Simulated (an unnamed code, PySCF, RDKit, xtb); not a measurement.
# Which structure has the formula GaSiH3BrCl?, part 2 of 2

Given the formula GaSiH3BrCl and nothing else, which arrangement of the atoms is the most stable in the gas at 298.15 K, and what are its properties?

xtb, the unnamed code and PySCF; isolated molecules. The steps go on from the part before.

## (12) c210ar at CCSD(T)/def2-SVP

Contents of input.yaml:

```yaml
crystal:
  periodic: [false, false, false]
  atoms:
    - {symbol: Br, position_ang: [-0.402220, -0.946851, -2.258043]}
    - {symbol: Cl, position_ang: [-1.969299, 3.725395, 0.629357]}
    - {symbol: Ga, position_ang: [-1.748511, 0.777875, -1.527077]}
    - {symbol: Si, position_ang: [-0.652327, 2.217902, 0.055690]}
    - {symbol: H, position_ang: [-0.241565, 1.461557, 1.274988]}
    - {symbol: H, position_ang: [0.558103, 2.852372, -0.544097]}
    - {symbol: H, position_ang: [-3.186888, 0.803780, -2.137196]}
basis:
  gaussian:
    orbitals: def2-SVP
correlation:
  method: ccsd_t
  frozen_orbitals: {Cl: 5, H: 0, Br: 9, Ga: 9, Si: 5}
```

Run with:

```sh
$ dft run input.yaml --threads 2 --pin off --max-ram 4350MiB --events-out events.jsonl --progress --plain --runs-dir runs
```

What it wrote, shortened:

```text
Warning: RAYON_NUM_THREADS=2 ignored (pool sized by the plan → 2); use --threads N
Functional definition: HF
  name "HF"
[...]
1106 factors; integrals over basis functions are off by at most 8.4e-4 eV
[...]
mean field -142727.88175408 eV, -5245.1529100293 hartree, gradient 2.3e-6 eV, S^2 0.000000; 0 other end points of the search recorded, 0 dependent functions left out
28 core orbitals not correlated: weight in the atoms' cores, before any rotation towards them, 1.000 or more for the frozen orbitals, at most 0.000 for the correlated occupied ones
reference -142727.88175408 eV, -5245.1529100293 hartree; 22, 22 occupied and 65, 65 virtual orbitals, 1106 factors
second order -18.09319983 eV of doubles, -0.00000000 eV of singles
cycle   1  -18.24249619 eV  change   -1.5e-1 eV  update   1.0e-1
[...]
cycle   9  -18.84827569 eV  change   -3.3e-5 eV  update   1.9e-5
perturbative correction -0.49613347 eV, -0.0182325686 hartree
Total energy: -142747.22616323 eV, -5245.8638039536 hartree
```

It took 10 s on 2 threads of Intel Xeon Platinum 8375C at 2.90GHz (Ice Lake), shared host.

## (13) The ranking

Energies in kcal/mol from c864c; G adds the thermal terms to the CCSD(T)/def2-SVP + MP2/def2-TZVPP - MP2/def2-SVP energy. The columns left of the relaxed level are at the tight-binding geometries, except for labels with r, relaxed at the screening level.

| label | SMILES | spin | r2SCAN-D4/def2-SVP | PBE0-D3(BJ)/def2-SVP | HF/def2-SVP | MP2/def2-SVP | CCSD(T)/def2-SVP + MP2/def2-TZVPP - MP2/def2-SVP | G | share at equilibrium | T1 |
| --- | --- | --- | --- | --- | --- | --- | --- | --- | --- | --- |
| c864c | [SiH3][Ga]([Cl])[Br] | singlet | 0.0 | 0.0 | 0.0 | 0.0 | 0.0 | 0.0 | 100.0 % | 0.011 |
| c210ar | Cl[SiH2][GaH][Br] | singlet | 11.0 | 11.8 | 12.8 | 13.8 | 10.5 | 11.7 | < 0.1 % | 0.010 |
| c933c | [Cl][GaH][SiH2]Br | singlet | 17.9 | 13.2 | 14.7 | 15.5 | 13.1 | 14.1 | < 0.1 % | 0.010 |

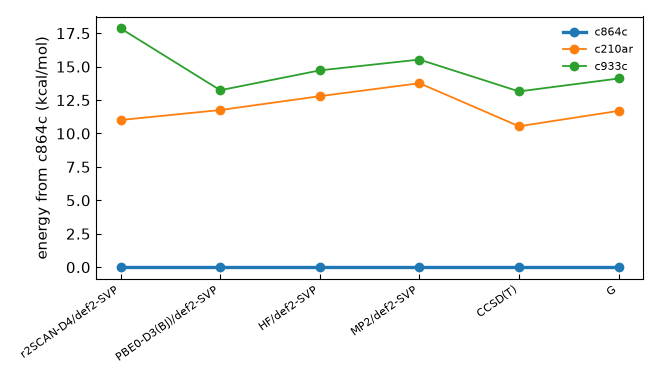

The finalists at each level, measured from c864c.

Lowest found: c864c, `[SiH3][Ga]([Cl])[Br]`, a singlet of point group C1. Bond lengths: Br1–Ga3 2.290 Å, Cl2–Ga3 2.152 Å, Ga3–Si4 2.395 Å, Si4–H5 1.492 Å, Si4–H6 1.494 Å, Si4–H7 1.492 Å. Angles: Br1–Ga3–Cl2 113.7°, Br1–Ga3–Si4 123.7°, Cl2–Ga3–Si4 122.6°, Ga3–Si4–H5 109.6°, Ga3–Si4–H6 107.8°, Ga3–Si4–H7 109.7°, H5–Si4–H6 109.6°, H5–Si4–H7 110.4°, H6–Si4–H7 109.7°.

```xyz
7

Br    1.2562    2.0949   -3.2402
Cl   -2.2936    1.8191   -4.3184
Ga   -0.8567    1.3356   -2.7914
Si   -1.4287    0.0829   -0.8325
H    -2.8074    0.4460   -0.3923
H    -1.3824   -1.3678   -1.1869
H    -0.4440    0.3680    0.2509
```

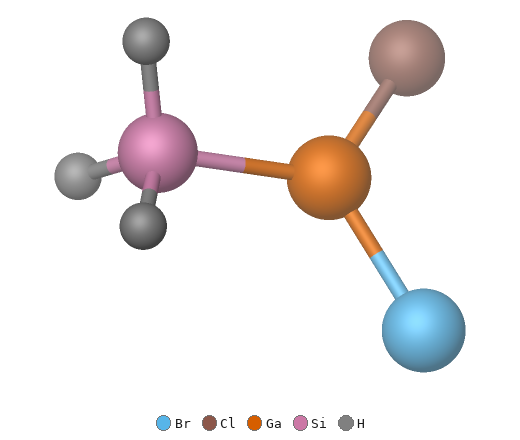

The lowest structure found, seen from a chosen angle (bromine blue, chlorine brown, gallium orange, silicon pink, hydrogen grey).

## (14) Density, orbitals and dipole (PBE0/def2-TZVPD)

Contents of input.yaml:

```yaml
crystal:
  periodic: [false, false, false]
  atoms:
    - {symbol: Br, position_ang: [1.256224, 2.094918, -3.240162]}
    - {symbol: Cl, position_ang: [-2.293562, 1.819118, -4.318364]}
    - {symbol: Ga, position_ang: [-0.856662, 1.335585, -2.791438]}
    - {symbol: Si, position_ang: [-1.428716, 0.082868, -0.832468]}
    - {symbol: H, position_ang: [-2.807384, 0.446043, -0.392277]}
    - {symbol: H, position_ang: [-1.382399, -1.367763, -1.186855]}
    - {symbol: H, position_ang: [-0.444044, 0.368033, 0.250942]}
basis:
  gaussian:
    orbitals: def2-TZVPD
hamiltonian:
  xc: pbe0
output: {forces: true, orbitals: {seedname: orbitals}}
```

Run with:

```sh
$ dft run input.yaml --threads 2 --pin off --max-ram 4350MiB --events-out events.jsonl --progress --plain --runs-dir runs
```

What it wrote, shortened:

```text
Warning: RAYON_NUM_THREADS=2 ignored (pool sized by the plan → 2); use --threads N
[... 2 set-up lines as earlier in the session ...]
[...]
1653 factors; their error is unknown
[...]
mean field -142854.99200802 eV, -5249.8241257034 hartree, gradient 2.3e-5 eV, S^2 0.000000; 0 other end points of the search recorded, 0 dependent functions left out
[...]
reference -142854.99205910 eV, -5249.8241275804 hartree; 50, 50 occupied and 177, 177 virtual orbitals, 1653 factors
[...]
Atom 2 at    -0.856662     1.335585    -2.791438 Å, force    -0.037800     0.045962    -0.102229 eV/Å
Atom 3 at    -1.428716     0.082868    -0.832468 Å, force    -0.053435    -0.112009     0.151758 eV/Å
Atom 4 at    -2.807384     0.446043    -0.392277 Å, force     0.130280    -0.029457    -0.040710 eV/Å
Atom 5 at    -1.382399    -1.367763    -1.186855 Å, force    -0.002477     0.136960     0.030488 eV/Å
Atom 6 at    -0.444044     0.368033     0.250942 Å, force    -0.092293    -0.022441    -0.102113 eV/Å
Dipole moment:    -0.096474    -0.269721     0.460442 e Å
```

It took 11 s on 2 threads of Intel Xeon Platinum 8375C at 2.90GHz (Ice Lake), shared host; peak memory 0.98 GiB.

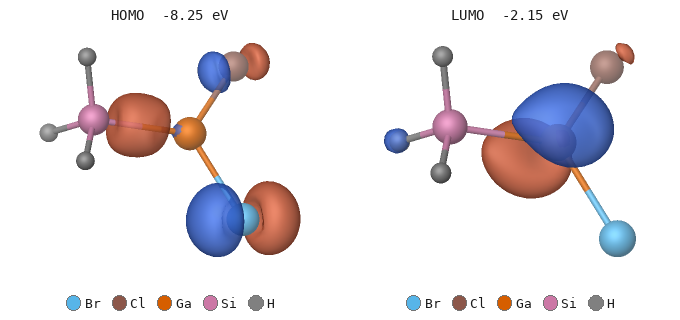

Frontier orbitals of this run, surfaces at ±0.2 Å^-3/2.

## (15) Frequencies after a tight-binding relaxation (GFN2-xTB)

Contents of start.xyz:

```xyz
7
c864c
Br     1.256224     2.094918    -3.240162
Cl    -2.293562     1.819118    -4.318364
Ga    -0.856662     1.335585    -2.791438
Si    -1.428716     0.082868    -0.832468
H     -2.807384     0.446043    -0.392277
H     -1.382399    -1.367763    -1.186855
H     -0.444044     0.368033     0.250942
```

Run with:

```sh
$ xtb start.xyz --gfn 2 --ohess tight
```

What it wrote, shortened:

```text
[...]
         ::                     SUMMARY                     ::
         :::::::::::::::::::::::::::::::::::::::::::::::::::::
         :: total energy             -13.240230233852 Eh    ::
         :: gradient norm              0.000229017876 Eh/a0 ::
         :: HOMO-LUMO gap              3.763317926605 eV    ::
         ::.................................................::
         :: SCC energy               -13.276115739299 Eh    ::
         :: -> isotropic ES            0.026750093119 Eh    ::
         :: -> anisotropic ES         -0.001847540961 Eh    ::
         :: -> anisotropic XC         -0.015089548327 Eh    ::
         :: -> dispersion             -0.005538153432 Eh    ::
         :: repulsion energy           0.035885505447 Eh    ::
         :: add. restraining           0.000000000000 Eh    ::
         :: total charge               0.000000000000 e     ::
         :::::::::::::::::::::::::::::::::::::::::::::::::::::
[...]
          | TOTAL ENERGY              -13.240230233865 Eh   |
          | TOTAL ENTHALPY            -13.206340607931 Eh   |
          | TOTAL FREE ENERGY         -13.251092709799 Eh   |
          | GRADIENT NORM               0.000228970526 Eh/α |
[...]
```

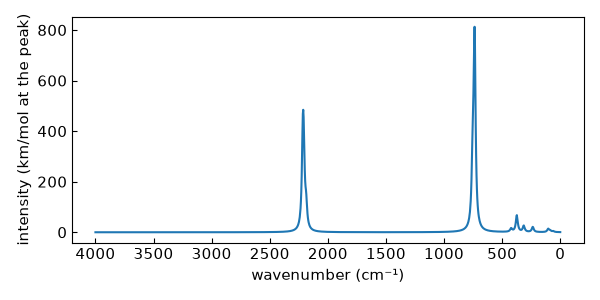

Harmonic infrared spectrum, unscaled, lines broadened by 10 cm⁻¹.

## (16) Electronic excitations (TD-CAM-B3LYP/def2-SVPD)

An in-house driver calls PySCF's response routines at TD-CAM-B3LYP/def2-SVPD; it has no typed input.

What it wrote:

```text
coarse grid: 34896 points
cycle   1  E = -5250.0195496097  dE = -1.491e+00  |g| = 6.017e-01  |ddm| = 2.903e+00
cycle   2  E = -5250.0068133502  dE =  1.274e-02  |g| = 7.263e-01  |ddm| = 1.525e+00
cycle   3  E = -5250.0958249987  dE = -8.901e-02  |g| = 4.131e-02  |ddm| = 7.861e-01
cycle   4  E = -5250.0961214925  dE = -2.965e-04  |g| = 1.187e-02  |ddm| = 6.917e-02
cycle   5  E = -5250.0961695268  dE = -4.803e-05  |g| = 4.131e-03  |ddm| = 3.034e-02
cycle   6  E = -5250.0961739020  dE = -4.375e-06  |g| = 8.633e-04  |ddm| = 7.428e-03
final grid: 66152 points
cycle   7  E = -5250.0961636036  dE = -1.916e-07  |g| = 7.274e-04  |ddm| = 2.373e-03
cycle   8  E = -5250.0961636259  dE = -2.233e-08  |g| = 7.219e-04  |ddm| = 1.939e-03
cycle   9  E = -5250.0961637559  dE = -1.300e-07  |g| = 9.880e-05  |ddm| = 9.140e-04
cycle  10  E = -5250.0961637572  dE = -1.275e-09  |g| = 1.860e-05  |ddm| = 9.515e-05
cycle  11  E = -5250.0961637574  dE = -2.337e-10  |g| = 3.267e-06  |ddm| = 6.461e-05
converged SCF energy = -5250.0961637574

Static polarisability (au): isotropic 96.336, principal 71.920 101.639 115.447

Singlet excitations
state   eV       nm        f      main configurations
  1   5.0488    245.6   0.00713   H->L 0.98
  2   5.4821    226.2   0.00106   H-1->L 0.97
  3   5.8791    210.9   0.02035   H-2->L 0.89
  4   6.0737    204.1   0.13977   H->L+1 0.73, H-1->L+1 0.15
  5   6.3450    195.4   0.00807   H-2->L+1 0.91
  6   6.4789    191.4   0.20035   H-1->L+1 0.60, H->L+1 0.12, H-3->L 0.09
  7   6.6193    187.3   0.00609   H-4->L 0.95
  8   6.7496    183.7   0.14941   H-3->L 0.81

Triplet excitations (Tamm-Dancoff, eV): 4.4805 5.3188 5.3449
```

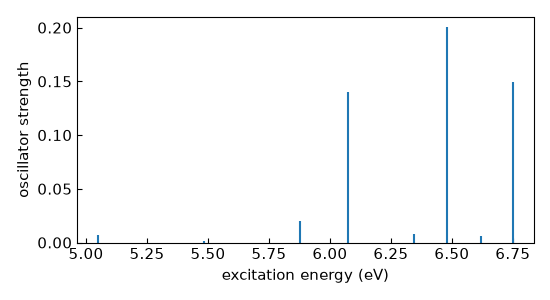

Vertical excitations as sticks.

The roots found:

| excited state | energy (eV) | strength |
| --- | --- | --- |
| 1 | 5.049 | 0.0071 |
| 2 | 5.482 | 0.0011 |
| 3 | 5.879 | 0.0204 |
| 4 | 6.074 | 0.1398 |
| 5 | 6.345 | 0.0081 |
| 6 | 6.479 | 0.2004 |
| 7 | 6.619 | 0.0061 |
| 8 | 6.750 | 0.1494 |

## (17) NMR shieldings (GIAO PBE0/pcSseg-1)

An in-house driver calls PySCF's response routines at GIAO PBE0/pcSseg-1; it has no typed input.

What it wrote:

```text
coarse grid: 34896 points
cycle   1  E = -5249.1791346990  dE = -1.631e+00  |g| = 1.218e+00  |ddm| = 2.679e+00
cycle   2  E = -5249.0652859555  dE =  1.138e-01  |g| = 1.345e+00  |ddm| = 1.471e+00
cycle   3  E = -5249.2833006711  dE = -2.180e-01  |g| = 2.365e-01  |ddm| = 1.078e+00
cycle   4  E = -5249.2916566280  dE = -8.356e-03  |g| = 4.640e-02  |ddm| = 2.025e-01
cycle   5  E = -5249.2918819939  dE = -2.254e-04  |g| = 8.746e-03  |ddm| = 4.239e-02
cycle   6  E = -5249.2918992806  dE = -1.729e-05  |g| = 2.351e-03  |ddm| = 1.429e-02
cycle   7  E = -5249.2919008876  dE = -1.607e-06  |g| = 6.704e-04  |ddm| = 3.586e-03
final grid: 66152 points
cycle   8  E = -5249.2918958180  dE =  7.737e-09  |g| = 7.859e-04  |ddm| = 1.724e-03
cycle   9  E = -5249.2918957282  dE =  8.984e-08  |g| = 9.724e-04  |ddm| = 1.891e-03
cycle  10  E = -5249.2918959799  dE = -2.517e-07  |g| = 1.407e-04  |ddm| = 1.063e-03
cycle  11  E = -5249.2918959815  dE = -1.643e-09  |g| = 7.304e-06  |ddm| = 6.985e-05
cycle  12  E = -5249.2918959815  dE = -1.728e-11  |g| = 2.241e-06  |ddm| = 1.178e-05
converged SCF energy = -5249.2918959815

GIAO shielding tensors (ppm)
atom      isotropic    diamagn.    paramagn.     s11        s22        s33       span
  0 Br    2263.771    3125.909    -862.138   1672.702   2410.260   2708.352   1035.650
  1 Cl     747.327    1147.028    -399.701    472.931    853.459    915.590    442.659
  2 Ga    1228.362    2638.722   -1410.360   1123.885   1159.792   1401.409    277.523
  3 Si     456.946     879.296    -422.350    435.634    465.209    469.995     34.361
  4 H       27.597      27.639      -0.042     23.675     25.670     33.447      9.772
  5 H       27.537      27.863      -0.326     24.160     25.321     33.131      8.971
  6 H       27.635      28.578      -0.942     23.569     26.131     33.206      9.637
```

Isotropic shieldings, averaged over atoms that the bond graph makes equivalent (absolute, not shifts; non-relativistic, which misses 10 ppm and more beside bromine and heavier atoms):

| atoms | shielding (ppm) |
| --- | --- |
| Br1 | 2263.8 |
| Cl2 | 747.3 |
| Ga3 | 1228.4 |
| Si4 | 456.9 |
| H5, H6, H7 | 27.59 |

## (18) The cation at the same geometry (PBE0/def2-TZVPD)

input.yaml: that of step 14 with these lines changed.

```diff
@@ -1 +1,4 @@
+basis:
+  gaussian:
+    orbitals: def2-TZVPD
 crystal:
@@ -10,7 +13,7 @@
     - {symbol: H, position_ang: [-0.444044, 0.368033, 0.250942]}
-basis:
-  gaussian:
-    orbitals: def2-TZVPD
 hamiltonian:
   xc: pbe0
-output: {forces: true, orbitals: {seedname: orbitals}}
+magnetization:
+  spin_polarized: true
+  initial_magnetization: 1
+total_charge: 1
```

Run with:

```sh
$ dft run input.yaml --threads 2 --pin off --max-ram 4350MiB --events-out events.jsonl --progress --plain --runs-dir runs
```

What it wrote, shortened:

```text
Warning: RAYON_NUM_THREADS=2 ignored (pool sized by the plan → 2); use --threads N
[... 2 set-up lines as earlier in the session ...]
[...]
1653 factors; their error is unknown
[...]
mean field -142844.92666295 eV, -5249.4542310947 hartree, gradient 1.4e-5 eV, S^2 0.758150; 6 other end points of the search recorded, 0 dependent functions left out
reference -142844.92670781 eV, -5249.4542327432 hartree; 50, 49 occupied and 177, 178 virtual orbitals, 1653 factors
Total energy: -142844.92670781 eV, -5249.4542327432 hartree
```

Run time: 35 s. Hardware: 2 threads of Intel Xeon Platinum 8375C at 2.90GHz (Ice Lake), shared host; peak memory 1.3 GiB.

Difference from the parent: 10.07 eV.

## (19) The anion at the same geometry (PBE0/def2-TZVPD)

input.yaml: that of step 18 with these lines changed.

```diff
@@ -1,4 +1 @@
-basis:
-  gaussian:
-    orbitals: def2-TZVPD
 crystal:
@@ -13,4 +10,8 @@
     - {symbol: H, position_ang: [-0.444044, 0.368033, 0.250942]}
+basis:
+  gaussian:
+    orbitals: def2-TZVPD
 hamiltonian:
   xc: pbe0
+total_charge: -1
 magnetization:
@@ -18,2 +19,3 @@
   initial_magnetization: 1
-total_charge: 1
+scf:
+  lower_state_search: "off"
```

Run with:

```sh
$ dft run input.yaml --threads 2 --pin off --max-ram 4350MiB --events-out events.jsonl --progress --plain --runs-dir runs
```

What it wrote, shortened:

```text
Warning: RAYON_NUM_THREADS=2 ignored (pool sized by the plan → 2); use --threads N
[... 2 set-up lines as earlier in the session ...]
[...]
1653 factors; their error is unknown
[...]
mean field -142855.60743831 eV, -5249.8467423495 hartree, gradient 4.6e-6 eV, S^2 0.755235; 0 other end points of the search recorded, 0 dependent functions left out
reference -142855.60749181 eV, -5249.8467443154 hartree; 51, 50 occupied and 176, 177 virtual orbitals, 1653 factors
Total energy: -142855.60749181 eV, -5249.8467443154 hartree
Checks for a lower state left out: stability, starts, cluster_reference, orbital_swaps, neighbouring_geometries, increment
```

It took 14 s on 2 threads of Intel Xeon Platinum 8375C at 2.90GHz (Ice Lake), shared host; peak memory 1.1 GiB.

Parent less the species with the added electron: 0.62 eV.

## (20) The triplet at the same geometry (PBE0/def2-TZVPD)

input.yaml: that of step 19 with these lines changed.

```diff
@@ -13,9 +13,6 @@
     orbitals: def2-TZVPD
-hamiltonian:
-  xc: pbe0
-total_charge: -1
 magnetization:
   spin_polarized: true
-  initial_magnetization: 1
-scf:
-  lower_state_search: "off"
+  initial_magnetization: 2
+hamiltonian:
+  xc: {name: PBE0}
```

Run with:

```sh
$ dft run input.yaml --threads 2 --pin off --max-ram 4350MiB --events-out events.jsonl --progress --plain --runs-dir runs
```

What it wrote, shortened:

```text
Warning: RAYON_NUM_THREADS=2 ignored (pool sized by the plan → 2); use --threads N
[... 2 set-up lines as earlier in the session ...]
[...]
1653 factors; their error is unknown
[...]
mean field -142850.68224498 eV, -5249.6657448328 hartree, gradient 3.7e-5 eV, S^2 2.005911; 4 other end points of the search recorded, 0 dependent functions left out
reference -142850.68229676 eV, -5249.6657467356 hartree; 51, 49 occupied and 176, 178 virtual orbitals, 1653 factors
Total energy: -142850.68229676 eV, -5249.6657467356 hartree
```

Run time: 31 s. Hardware: 2 threads of Intel Xeon Platinum 8375C at 2.90GHz (Ice Lake), shared host; peak memory 1.3 GiB.

It lies 4.31 eV above the singlet.

## (21) Summary of results

The summary covers parts 1 to 2.

| quantity | value |
| --- | --- |
| lowest structure found | [SiH3][Ga]([Cl])[Br], singlet, C1 |
| next finalist | Cl[SiH2][GaH][Br], singlet, 11.7 kcal/mol higher in G |
| share at equilibrium, among the finalists | 100.0 % |
| funnel | 23 starts, 15 minima at GFN2-xTB, 12 screening runs, 2 rescued, 3 relaxed, 3 ranked |
| harmonic wavenumbers, lowest and highest (PBE0-D3(BJ)/def2-SVP) | 9 and 2257 cm⁻¹ |
| rotational constants, same geometry | 0.06294, 0.03713, 0.02355 cm⁻¹ |
| dipole moment (PBE0/def2-TZVPD) | 2.60 D |
| HOMO energy (PBE0/def2-TZVPD) | -8.25 eV |
| LUMO energy (PBE0/def2-TZVPD) | -2.15 eV |
| HOMO–LUMO gap (PBE0/def2-TZVPD) | 6.10 eV |
| lowest excitation (TD-CAM-B3LYP/def2-SVPD) | 5.05 eV (f = 0.007) |
| strongest of the states computed, same level | 6.48 eV (f = 0.200) |
| lowest triplet excitation, same level, Tamm-Dancoff | 4.48 eV |
| vertical ionisation energy | 10.07 eV |
| vertical electron affinity | 0.62 eV |
| vertical triplet less singlet | +4.31 eV |

What this shows: The lowest structure found is `[SiH3][Ga]([Cl])[Br]`. Among the finalists first place is clear (11.7 kcal/mol); structures outside the list aren't covered. r2SCAN-D4/def2-SVP, PBE0-D3(BJ)/def2-SVP, HF/def2-SVP and MP2/def2-SVP already put its bonding pattern lowest among the structures in one piece. The search is not exhaustive (a finite list of starts, one conformer a finalist), so a lower isomer can't be ruled out. Patterns outside the rules of the enumeration were met only by chance. The lowest isomer need not be the one that is made and kept in a bottle, which depends on barriers.
